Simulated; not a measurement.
## LaAg: single-point calculation

LaAg (Pm-3m, 2 atoms in the cell), computed with DFT PBEsol, spin-orbit coupling, plane waves, PAW.

It belongs to a series of runs on one base structure; here: volume × 1.05, atoms carried along. Figures and captions count atoms from 1; the log counts them from 0 in places.

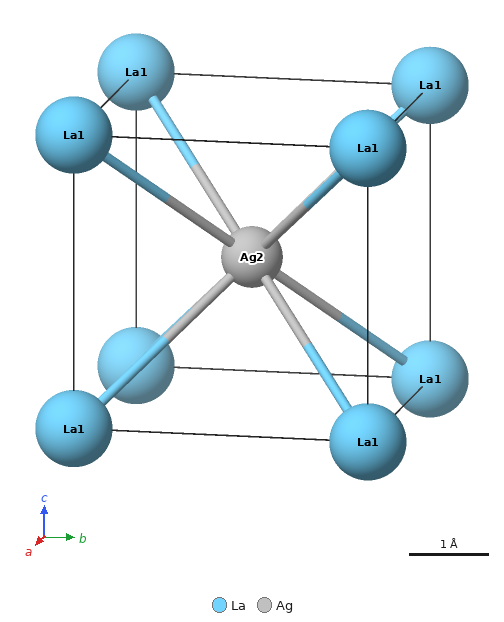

Figure 1. The structure (ball-and-stick view of the cell of the calculation, seen slightly off an axis; atoms are numbered from 1 in the order of the input).

**The input**
```yaml
crystal:
  lattice:
    - [3.8216508768, 0.0, 0.0]
    - [0.0, 3.8216508768, 0.0]
    - [0.0, 0.0, 3.8216508768]
  atoms:
    - { symbol: La, position: [0.0, 0.0, 0.0] }
    - { symbol: Ag, position: [0.5, 0.5, 0.5] }
basis:
  ecutwfc: 420
  ecutrho_ratio: 4
kpoints:
  mp_grid: { grid: [6, 6, 6] }
hamiltonian:
  xc: pbesol
scf:
  occupations: { method: gaussian, width: 0.05 }
output:
  forces: true
  stress: true
  eigenvalues: true
  populations: true
  hubbard: { sites: [{ species: La, l: f }] }
  topological_invariants: true
magnetization:
  noncollinear: true
  spin_orbit: true
```

Machine: 4 threads of AMD EPYC (Zen 5), 16 GiB of memory available, shared host.

Command:
```bash
dft run input.yaml --threads 4 --pin off --max-ram 9216MiB --backend cpu --events-out ev --progress --plain --runs-dir out
```

**What the program printed**
```
La: projections on atomic orbitals take those of the free atom [Kr 4d10] 4f0 5s2 5p6 5d1 6s2, of charge +0.00 (hamiltonian.pseudopotentials.projection_atoms); the dataset's partial waves leave at most 8.5e-6 of an orbital's norm unspanned inside its sphere
band count auto-derived: 46 (N_el = 30.0; filled up to band 30; 38 without output.topological_invariants, output.pair_interaction, output.eigenstates.de_dk, output.active_space.bands or, under a hybrid functional, output.transmission)
Engine: dft, x86_64-unknown-linux-gnu
Pseudopotentials: kind: paw_fr
Pseudopotential: La, paw_fr, valence charge 11, recommended cutoff 420 eV (normal), La.paw#standard-fr
Pseudopotential: Ag, paw_fr, valence charge 19, recommended cutoff 420 eV (normal), Ag.paw#standard-fr
Functional definition: PBEsol
  exchange = pbesol_x
  correlation = pbesol_c
non-collinear run that drives no moment, with spin-orbit: no starting moment large enough to seed its density (crystal.atoms[].spin), no starting occupations that ask for one, no magnetisation constraint and no magnetic field, so the semilocal B_xc is pinned to zero
Crystal: 2 atoms, lattice volume = 55.815 Å³
Basis set: ecut = 420 eV, 1045 PW (Γ), exchange–correlation on 54×54×54 points (8 copies of the dense FFT grid, shifted against one another)
Bands: 46, of which v1, the nominal top of the filled ones, is band 30 counted from 1 (29 counted from 0)
Symmetry: 48 space group operations + 48 with time reversal
Magnetic group: BNS 221.93 (UNI 1595), of the structure as read, at distance tolerance 3.8e-5 Å
k-points: 20 of 216
Projection manifold: j_resolved (fully-relativistic pseudo-atomic orbitals)
Non-local potential: La, projectors of the file, l = 0: 3, l = 1: 4, l = 2: 4, l = 3: 6
Non-local potential: Ag, projectors of the file, l = 0: 3, l = 1: 4, l = 2: 4, l = 3: 2
PAW form: soft (Blöchl's): semilocal exchange-correlation on the pseudo side does not see the compensation charge
PAW frozen core: La, regenerated for the run's functional, and the local potential with it (the file was generated under x = pbe(κ = 0.804, μ = 0.2195149727645171), c = pbe(β = 0.06672455060314922))
PAW frozen core: Ag, regenerated for the run's functional, and the local potential with it (the file was generated under x = pbe(κ = 0.804, μ = 0.2195149727645171), c = pbe(β = 0.06672455060314922))
PAW one-centre angular grid: La, 590 points (default); XC on 64 Gauss nodes
PAW one-centre angular grid: Ag, 590 points (default); XC on 96 Gauss nodes
Initial density: superposition of atomic densities (chi_scale 0.1, normalization cell, long waves kept (reshape's long-wave potential 0.00 eV rms))
Initial wavefunctions: pseudopotential atomic-orbital guess
Functional: x = pbesol(κ = 0.804, μ = 0.12345679012345678), c = pbesol(β = 0.046)
SCF iter   1: F=—  HF=-13696.385133 eV  |F-HF|=—  |Δ(HF+E_count)|=         —  Δρ=2.40e-1  dr2=5.45e1  dr2_m=0.00e0 (ungated)  ethr=3.10e-3  |M|=0.00e0 ∫|m|=0.00e0 μB  |m|>n=0.0e0 m-floor=0.0e0 τ_xc=0.0e0  β_m=0.30  ⟨swp⟩=5.8  Hψ=1966  notcnv=0
preconditioner: auto → Kerker (q_TF=auto, 2.460 Å⁻¹)  [metal: Δε(μ)=0.046 eV  Ē_g=7.229 eV  σ=0.050 eV  W_gap=0.44  n_scr=18 (ndim 8)  ℏωp=22.2 eV  f_vac=0.000  D(μ)=6.72/eV (n_scr^D=92)]
spin=Noncollinear: Kerker preconditioning applied to the charge; magnetization (m_x, m_y, m_z) channels mix plain (no charge-response kernel on spin).
SCF iter   2: F=—  HF=-13691.549607 eV  |F-HF|=—  |Δ(HF+E_count)|=    4.84e0  Δρ=3.48e-2  dr2=3.86e-1  dr2_m=0.00e0 (ungated)  ethr=3.10e-3  |M|=0.00e0 ∫|m|=0.00e0 μB  |m|>n=0.0e0 m-floor=0.0e0 τ_xc=0.0e0  β_m=0.30  ⟨swp⟩=3.6  Hψ=1157  notcnv=0  defer=170
preconditioner: auto → Resta (q_TF=auto, 2.460 Å⁻¹)  ε∞=6.6  [insulator: Δε(μ)=0.152 eV  Ē_g=9.396 eV  σ=0.050 eV  W_gap=0.97  n_scr=18 (ndim 8)  ℏωp=22.2 eV  f_vac=0.000  D(μ)=0.15/eV (n_scr^D=0)  ε∞_Penn≈6.6]
spin=Noncollinear: Resta preconditioning applied to the charge; magnetization (m_x, m_y, m_z) channels mix plain (no charge-response kernel on spin).
SCF iter   3: F=—  HF=-13691.496820 eV  |F-HF|=—  |Δ(HF+E_count)|=   5.28e-2  Δρ=2.47e-2  dr2=1.98e-1  dr2_m=0.00e0 (ungated)  ethr=1.29e-3  |M|=0.00e0 ∫|m|=0.00e0 μB  |m|>n=0.0e0 m-floor=0.0e0 τ_xc=0.0e0  β_m=0.65  ⟨swp⟩=2.4  Hψ=625  notcnv=0  defer=190
SCF iter   4: F=—  HF=-13691.459120 eV  |F-HF|=—  |Δ(HF+E_count)|=   3.77e-2  Δρ=2.32e-3  dr2=2.12e-3  dr2_m=0.00e0 (ungated)  ethr=6.61e-4  |M|=0.00e0 ∫|m|=0.00e0 μB  |m|>n=0.0e0 m-floor=0.0e0 τ_xc=0.0e0  β_m=0.82  ⟨swp⟩=3.6  Hψ=902  notcnv=0  defer=180
SCF iter   5: F=—  HF=-13691.459679 eV  |F-HF|=—  |Δ(HF+E_count)|=   5.59e-4  Δρ=7.13e-4  dr2=3.10e-4  dr2_m=0.00e0 (ungated)  ethr=7.07e-6  |M|=0.00e0 ∫|m|=0.00e0 μB  |m|>n=0.0e0 m-floor=0.0e0 τ_xc=0.0e0  β_m=0.76  ⟨swp⟩=2.2  Hψ=829  notcnv=0  defer=182
SCF iter   6: F=—  HF=-13691.459625 eV  |F-HF|=—  |Δ(HF+E_count)|=   5.42e-5  Δρ=2.57e-4  dr2=4.57e-5  dr2_m=0.00e0 (ungated)  ethr=1.03e-6  |M|=0.00e0 ∫|m|=0.00e0 μB  |m|>n=0.0e0 m-floor=0.0e0 τ_xc=0.0e0  β_m=0.88  ⟨swp⟩=2.1  Hψ=657  notcnv=0  defer=182
SCF iter   7: F=—  HF=-13691.459622 eV  |F-HF|=—  |Δ(HF+E_count)|=   2.93e-6  Δρ=6.53e-5  dr2=5.23e-6  dr2_m=0.00e0 (ungated)  ethr=1.52e-7  |M|=0.00e0 ∫|m|=0.00e0 μB  |m|>n=0.0e0 m-floor=0.0e0 τ_xc=0.0e0  β_m=0.94  ⟨swp⟩=2.1  Hψ=648  notcnv=0  defer=182
SCF iter   8: F=—  HF=-13691.459621 eV  |F-HF|=—  |Δ(HF+E_count)|=   9.88e-7  Δρ=2.50e-5  dr2=6.09e-7  dr2_m=0.00e0 (ungated)  ethr=1.74e-8  |M|=0.00e0 ∫|m|=0.00e0 μB  |m|>n=0.0e0 m-floor=0.0e0 τ_xc=0.0e0  β_m=0.97  ⟨swp⟩=2.8  Hψ=586  notcnv=0  defer=182
SCF iter   9: F=—  HF=-13691.459621 eV  |F-HF|=—  |Δ(HF+E_count)|=   9.84e-8  Δρ=1.09e-5  dr2=1.33e-7  dr2_m=0.00e0 (ungated)  ethr=3.33e-10  |M|=0.00e0 ∫|m|=0.00e0 μB  |m|>n=0.0e0 m-floor=0.0e0 τ_xc=0.0e0  β_m=0.99  ⟨swp⟩=10.2  Hψ=2438  notcnv=0
SCF iter  10: F=-13691.459621 eV  HF=-13691.459621 eV  |F-HF|=3.27e-10  |Δ(HF+E_count)|=   3.38e-8  Δρ=9.97e-7  dr2=5.85e-10  dr2_m=0.00e0 (ungated)  ethr=3.33e-10  |M|=0.00e0 ∫|m|=0.00e0 μB  |m|>n=0.0e0 m-floor=0.0e0 τ_xc=0.0e0  ⟨swp⟩=5.1  Hψ=1737  notcnv=0
Converged-ψ floor refinement (derivative, response, wavefunction or occupation consumer): ⟨swp⟩=5.6  Hψ=3401  notcnv=0
SCF 1 converged in 10 iterations: F = -13691.459621 eV  dr2 = 5.85e-10
  greatest PAW one-centre occupation: 1.001 electrons in one spin orbital (limit 2), on the Ag atom at site 1 (counted from 0), in its partial waves of l = 0
```

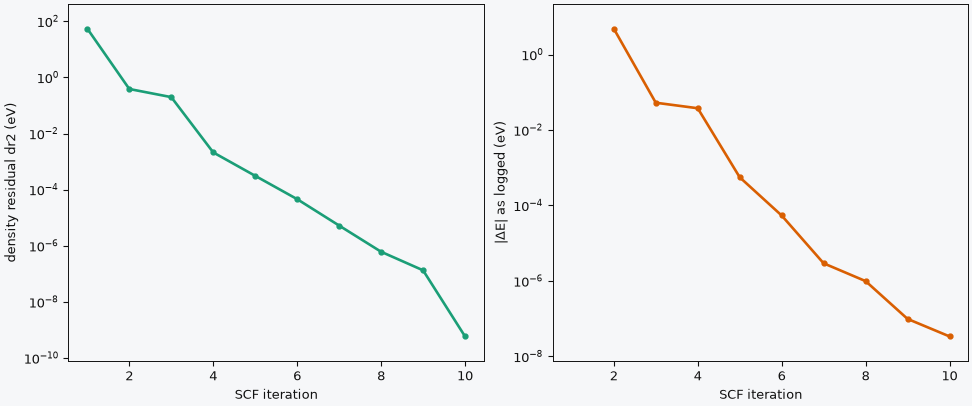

Figure 2. Convergence of the self-consistent field: density residual dr2 and size of the energy change against the SCF iteration. The residual falls at every step.

```
NSCF: frozen V_eff on 10 k-points
SCF converged after 10 iterations
Magnetization: |M| = 0.0000 μB,  M = (+0.0000, +0.0000, +0.0000) μB
Absolute magnetization: 0.0000 μB (∫|m|)
  site 0: m = (+0.0000, +0.0000, +0.0000) μB, |m| = 0.0000 μB  (R = 1.37 Å)
  site 1: m = (+0.0000, +0.0000, +0.0000) μB, |m| = 0.0000 μB  (R = 1.37 Å)
Free energy (F): -13691.459621 eV
Harris-Foulkes:  -13691.459621 eV  (|F-HF|=3.27e-10)
Internal energy: -13691.457765 eV  (E = F + TS)
E sigma→0 (E₀):  -13691.458693 eV
Entropy (-TS):   -0.001856 eV (-0.928 meV/atom)
Fermi energy:    12.573926 eV
--- Per-component energies (eV) ---
  E_band       = -362.229282
  E_kinetic    = 717.906022
  E_local      = -3375.293024  (includes V_loc(G=0)·N_el)
  E_nonlocal   = 176.229707
  E_hartree    = 1487.205537
  E_xc         = -321.342161
  E_vxc        = -380.635767  (∫ρ·V_xc dr)
  E_paw        = -9168.684061  (= ΣΔE_a)
  E_vpaw       = -474.848965  (= ΣTr[D̂ρ^β])
  E_aug_tail   = 0.000286  (compensation charges beyond the density's cutoff)
  E_ewald      = -3207.975356
  E_core_change = 0.495286  (= ΣΔE_core)
  E_smearing   = -0.001856  (= −TS)
  E_closure    = 0.000000  (closes the sum)
  Σ components = -13691.459621   (vs F -13691.459621, Δ=0.00e0)
--- Forces (eV/Å), atoms counted from 1 ---
  atom   1  La     0.00000000    -0.00000000     0.00000000
  atom   2  Ag     0.00000000    -0.00000000     0.00000000
  max |Σ_I F_I| component: 3.29e-30 eV/Å
--- Stress (GPa, compression-positive) ---
       -2.527815      -0.000000       0.000000
        0.000000      -2.527815       0.000000
        0.000000       0.000000      -2.527815
  P = ⅓ Tr σ = -2.5278 GPa (-25.278 kbar)
--- Band table (eV; the first three rows and the last of 20) ---
  k-point 0: bands = ["-79.5941", "-79.5941", "-46.6422", "-46.6422", "-41.5068", "-41.5068", "-41.5068", "-41.5068", "-20.5034", "-20.5034", "-5.6558", "-5.6558", "-3.1344", "-3.1344", "-3.1344", "-3.1344", "7.3471", "7.3471", "7.3471", "7.3471", "7.4038", "7.4038", "8.0372", "8.0372", "8.0372", "8.0372", "8.2740", "8.2740", "12.7617", "12.7617", "12.7617", "12.7617", "13.9541", "13.9541", "13.9541", "13.9541", "14.0107", "14.0107", "14.1471", "14.1471", "14.2108", "14.2108", "14.2108", "14.2108", "14.3799", "14.3799"]
  k-point 1: bands = ["-79.5941", "-79.5941", "-46.6423", "-46.6423", "-41.5072", "-41.5072", "-41.5068", "-41.5068", "-20.4898", "-20.4898", "-5.6988", "-5.6988", "-3.2670", "-3.2670", "-3.1204", "-3.1204", "7.3915", "7.3915", "7.4729", "7.4729", "7.8421", "7.8421", "8.0544", "8.0544", "8.0595", "8.0595", "8.2746", "8.2746", "12.6996", "12.6996", "12.9109", "12.9109", "13.8753", "13.8753", "13.9609", "13.9609", "14.0299", "14.0299", "14.0853", "14.0853", "14.2018", "14.2018", "14.2271", "14.2271", "14.3890", "14.3890"]
  k-point 2: bands = ["-79.5941", "-79.5941", "-46.6425", "-46.6425", "-41.5080", "-41.5080", "-41.5067", "-41.5067", "-20.4623", "-20.4623", "-5.7974", "-5.7974", "-3.4937", "-3.4937", "-3.0921", "-3.0921", "7.4804", "7.4804", "7.6661", "7.6661", "8.0946", "8.0946", "8.1492", "8.1492", "8.2814", "8.2814", "8.9775", "8.9775", "12.2510", "12.2510", "12.5654", "12.5654", "13.8800", "13.8800", "13.9660", "13.9660", "14.0209", "14.0209", "14.0732", "14.0732", "14.1595", "14.1595", "14.2863", "14.2863", "14.4051", "14.4051"]
  k-point 19: bands = ["-79.5940", "-79.5940", "-46.6434", "-46.6434", "-41.5089", "-41.5089", "-41.5089", "-41.5089", "-20.3472", "-20.3472", "-6.0494", "-6.0494", "-3.6869", "-3.6869", "-3.6869", "-3.6869", "7.7720", "7.7720", "7.7720", "7.7720", "8.1261", "8.1261", "8.5426", "8.5426", "8.5426", "8.5426", "10.9047", "10.9047", "11.0030", "11.0030", "11.0030", "11.0030", "12.6511", "12.6511", "14.0273", "14.0273", "14.0273", "14.0273", "14.2200", "14.2200", "14.3165", "14.3165", "14.4284", "14.4284", "14.4284", "14.4284"]
--- Löwdin populations: 2 sites ---
  site symbol       q [e]
     0     La     11.2289
     1     Ag     18.6520
  spilling = 0.003967 (of n_electrons = 30.000000)
--- Occupation matrices: 1 shell (Löwdin-built; ε = 2.00e-2, provisional) ---
  La0 f_4F: site group Oh (m-3m)
  La0 f_4F spinor Tr n = 0.1626  λ = 0.008 0.008 0.008 0.008 0.008 0.008 0.010 0.010 0.015 0.015 0.016 0.016 0.016 0.016  [14× z3 0.14 (T1u 0.43) G3/2u(0.57)]
  Tr n, λ and their labels are of the run-group-symmetrised matrices; stabiliser: 96 of 96 elements of G0×{1,Θ} (closed), max defect 8.4e-17 at τ = 4.2e-3
--- Topological invariants of the lowest 30 bands, as many as the electrons (of this functional, at the state reached) ---
  no Z2 indices: the filled and the empty bands touch
  bands 30 and 31 are not found separated in these cells of the mesh, within one of each symmetry-equivalent set of those that the search began with, neighbours on one line: 4
    smallest gap kept 0 eV, known to 1.1e-4 eV, at k = (0.5000, 0.5000, 0.5000) in reciprocal vectors, cells: 2
    smallest gap kept 0 eV, known to 1.1e-4 eV, at k = (0.0000, 0.0000, 0.0000) in reciprocal vectors, cells: 2
  smallest direct gap kept (no minimum is searched for): 0 eV, known to 1.1e-4 eV, at k = (-0.5000, -0.5000, -0.5000) in reciprocal vectors
  plane       ν
  k1 = 0      –   in a cell that reaches it, or an image of one, bands 30 and 31 touch: smallest gap kept 0 eV, known to 1.1e-4 eV, at k = (0.0000, 0.0000, 0.0000) in reciprocal vectors
  k1 = 1/2    –   in a cell that reaches it, or an image of one, bands 30 and 31 touch: smallest gap kept 0 eV, known to 1.1e-4 eV, at k = (0.5000, 0.5000, 0.5000) in reciprocal vectors
  k2 = 0      –   in a cell that reaches it, or an image of one, bands 30 and 31 touch: smallest gap kept 0 eV, known to 1.1e-4 eV, at k = (0.0000, 0.0000, 0.0000) in reciprocal vectors
  k2 = 1/2    –   in a cell that reaches it, or an image of one, bands 30 and 31 touch: smallest gap kept 0 eV, known to 1.1e-4 eV, at k = (0.5000, 0.5000, 0.5000) in reciprocal vectors
  k3 = 0      –   in a cell that reaches it, or an image of one, bands 30 and 31 touch: smallest gap kept 0 eV, known to 1.1e-4 eV, at k = (0.0000, 0.0000, 0.0000) in reciprocal vectors
  k3 = 1/2    –   in a cell that reaches it, or an image of one, bands 30 and 31 touch: smallest gap kept 0 eV, known to 1.1e-4 eV, at k = (0.5000, 0.5000, 0.5000) in reciprocal vectors
```

**File populations.tsv**
```
# site	symbol	l	j	q
# orbitals = lowdin
# n_electrons = 30.000000
# spilling = 0.003967
# projection_atom_La: [Kr 4d10] 4f0 5s2 5p6 5d1 6s2
0	La	0_5S	0.5	1.944565
0	La	0_6S	0.5	0.825133
0	La	1_5P	0.5	1.987254
0	La	1_5P	1.5	3.963777
0	La	2_5D	1.5	0.924981
0	La	2_5D	2.5	1.420641
0	La	3_4F	2.5	0.073691
0	La	3_4F	3.5	0.088894
1	Ag	0_4S	0.5	1.981990
1	Ag	0_5S	0.5	0.961084
1	Ag	1_4P	0.5	1.996967
1	Ag	1_4P	1.5	3.993255
1	Ag	2_4D	1.5	3.903741
1	Ag	2_4D	2.5	5.815012
```

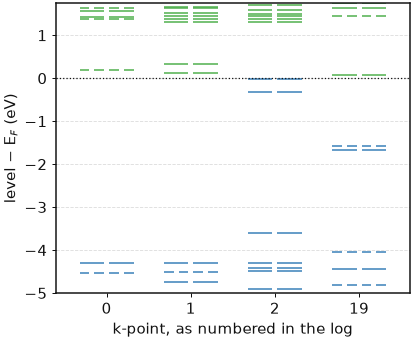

Figure 3. Kohn–Sham levels near the Fermi level (dotted) at the few k-points that the log prints; levels within 0.02 eV of each other stand side by side. The system is metallic on the full mesh.

**Results in brief**

| quantity | value |
| --- | --- |
| outcome | converged |
| space group (tolerance 0.01 Å) | Pm-3m (221) |
| electrons treated | 30 |
| free energy | −13691.4596 eV |
| Fermi energy | 12.574 eV |
| gap on the k-point mesh | none (metallic) |
| net moment of the cell | 0.00 μB |
| integrated absolute moment | 0.00 μB |
| pressure | −2.53 GPa |
| largest force (length of the vector) | under 0.001 eV/Å |
| wall time | 10 s (CPU time 37 s) |
| peak memory | 0.87 GiB |
